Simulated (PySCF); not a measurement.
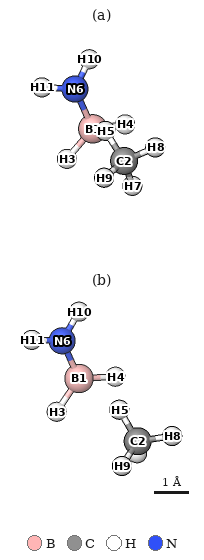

The structure of CH$_{8}$BN (started from a transition state, displaced along its imaginary mode) before (top) and after (bottom) a relaxation, at one scale.

The picture is a ball-and-stick view, seen from a free direction.

Theory: RKS PBE0-D4/def2-TZVP, density fitting (PySCF). 

**Describe what moved and what it gained.**

Over 20 geometry steps the energy falls by 39.0 kcal/mol. H8 moves most after the best rigid fit: 0.99 Å. Largest moves by element: H 0.99 Å, B 0.83 Å, N 0.82 Å, C 0.82 Å. Among the contacts that change: B1–C2 1.996 → 3.637 Å, B1–H5 1.422 → 3.049 Å, B1–N6 1.476 → 1.385 Å, C2–H5 1.063 → 1.090 Å. Bonds break, among them: B1–H5 (1.42 → 3.05 Å). Bond angles that change, for instance: H5–C2–H7 127.5° → 109.3°, H5–C2–H8 100.0° → 109.5°, H5–C2–H9 100.0° → 109.5°. Cost: 5.5 min on 4 threads of Intel Xeon @ 2.50GHz (shared host).
